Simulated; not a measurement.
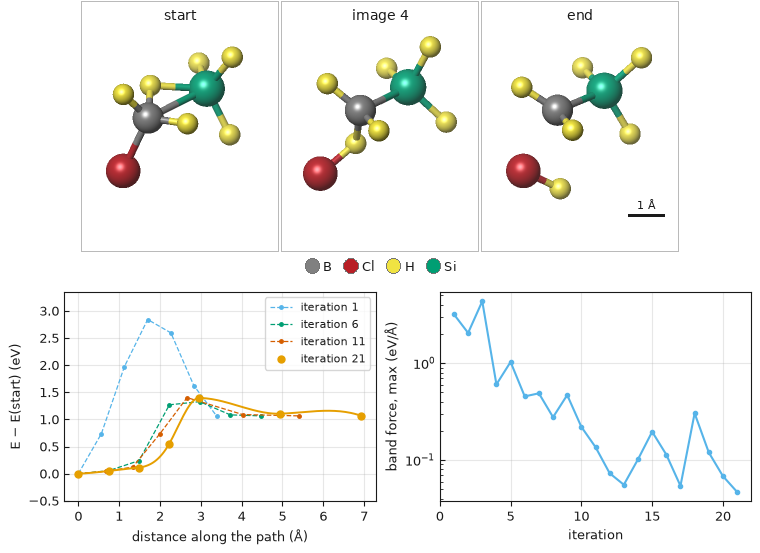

NEB run on BSiH6Cl. Images are numbered from 0 (start) to 6 (end). The plot follows the band through its iterations. A ball-and-stick model, seen from a free direction.

These are results of RKS PBE0-D4/def2-SVP, not measurements.

The input:
```yaml
crystal:
  periodic: [false, false, false]
  atoms:
    - {symbol: B, position_ang: [-1.004611, -0.435217, -0.349466]}
    - {symbol: Cl, position_ang: [-1.586016, 0.542534, -1.753980]}
    - {symbol: H, position_ang: [-0.078282, -1.182059, -0.608224]}
    - {symbol: H, position_ang: [-1.816969, -0.977734, 0.341047]}
    - {symbol: H, position_ang: [-0.638029, 0.431529, 0.586068]}
    - {symbol: Si, position_ang: [0.960276, 0.330301, 0.385834]}
    - {symbol: H, position_ang: [1.464371, -0.805392, 1.183443]}
    - {symbol: H, position_ang: [1.127547, 1.591804, 1.158779]}
    - {symbol: H, position_ang: [1.571713, 0.504036, -0.943600]}
basis:
  gaussian: {orbitals: def2-SVP}
hamiltonian: {xc: pbe0, dispersion: d4}
neb:
  images: 5
  climbing: true
  max_iterations: 40
  initial_path: idpp
  final_atoms:
    - {symbol: B, position_ang: [-0.707835, -0.817700, -0.001304]}
    - {symbol: Cl, position_ang: [-1.655254, 0.752287, -1.189633]}
    - {symbol: H, position_ang: [-0.571273, -1.638292, -0.863269]}
    - {symbol: H, position_ang: [-1.624830, -0.976825, 0.754144]}
    - {symbol: H, position_ang: [-0.595267, 1.272596, -1.702620]}
    - {symbol: Si, position_ang: [0.937085, 0.145591, 0.642019]}
    - {symbol: H, position_ang: [1.957580, -0.792582, 1.190891]}
    - {symbol: H, position_ang: [0.676807, 1.188096, 1.676475]}
    - {symbol: H, position_ang: [1.582986, 0.866627, -0.506802]}
```

Run as
```bash
dft run in.yaml --threads 2 --pin off --events-out ev --progress --plain --max-ram 4352MiB
```

> Did the band converge, and can the barrier be trusted?

The run is converged, with reservations. The band converged in 21 iterations. The largest component of the band force went from 3.2 to 0.047 eV/Å. The climbing image converged on the top of the path. The largest force component is 0.21 eV/Å at the start and 0.27 eV/Å at the end; unless such forces sit on atoms held in place, that end is no minimum, and the barrier measured from it can be far off. The first iteration put the highest image at 2.84 eV. Forward barrier 1.40 eV, backward barrier 0.33 eV, with image 4 at the top; the reaction energy is +1.07 eV.

Time and hardware: the run behind this (9 atoms in its input) took 2.2 min of wall time on 2 threads of Intel Xeon 6975P-C. The host was shared with other jobs. The program was a development build.
